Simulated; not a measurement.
Input file:

```
crystal:
  periodic: [false, false, false]
  atoms:
    - {symbol: C, position_ang: [-0.702492, 0.414436, 1.486187]}
    - {symbol: C, position_ang: [-0.279429, -0.973137, 1.166695]}
    - {symbol: C, position_ang: [0.963941, -1.452439, 1.307796]}
    - {symbol: Ge, position_ang: [-0.370254, 1.506164, -0.140590]}
    - {symbol: O, position_ang: [1.401204, 1.768999, -0.040501]}
    - {symbol: H, position_ang: [-1.760934, 0.488117, 1.771008]}
    - {symbol: H, position_ang: [-0.084929, 0.878804, 2.269403]}
    - {symbol: H, position_ang: [-1.049063, -1.626846, 0.737900]}
    - {symbol: H, position_ang: [1.772365, -0.829241, 1.701984]}
    - {symbol: H, position_ang: [1.210803, -2.478077, 1.023509]}
    - {symbol: H, position_ang: [-0.666094, 0.659343, -1.427736]}
    - {symbol: H, position_ang: [1.799736, 1.963792, -0.895508]}
basis:
  gaussian:
    orbitals: def2-SVPD
total_charge: 0
magnetization:
  spin_polarized: true
  initial_magnetization: 1
hamiltonian:
  xc: pbe0
output: {forces: true, orbitals: {seedname: orbitals}}
```

Command:

```sh
dft run input.yaml --threads 2 --pin off --max-ram 4350MiB --events-out events.jsonl --progress --plain --runs-dir runs
```

Geometry: PBE0-D3(BJ)/def2-SVP.

Theory: isolated molecule in a Gaussian basis; Kohn-Sham density functional theory, functional PBE0.

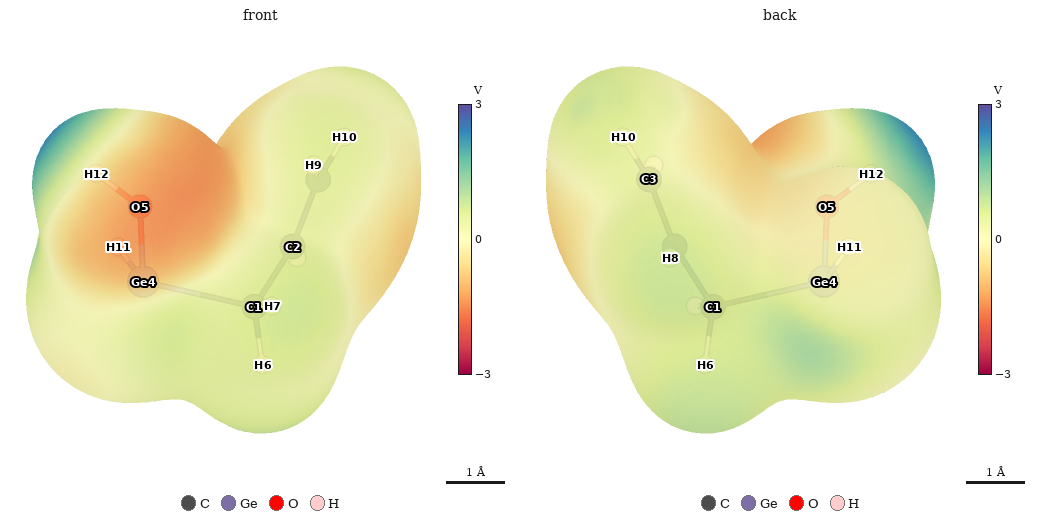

C₃H₇GeO (doublet). The electrostatic potential painted on the density surface at 0.002 e/bohr³, seen from the front and from behind; the colour scale runs from red (negative) to blue (positive).

Q: Which sites attract a positive test charge, and which a negative one?

A: A positive charge is drawn to the negative regions and a negative charge to the positive ones. The most negative region (about −1.5 V, or −35 kcal/mol for a unit charge) lies over O5, the most positive (about +2.2 V, or +51 kcal/mol for a unit charge) over H12. O5 is a likely acceptor of a hydrogen bond.

Q: How polar is the molecule by this calculation?

A: Its dipole moment is 1.06 D.

The run behind this (12 atoms in its input) took 9.3 s of wall time on 2 threads of Intel Xeon Platinum 8488C (Sapphire Rapids). The host was shared, and the program was a development build.
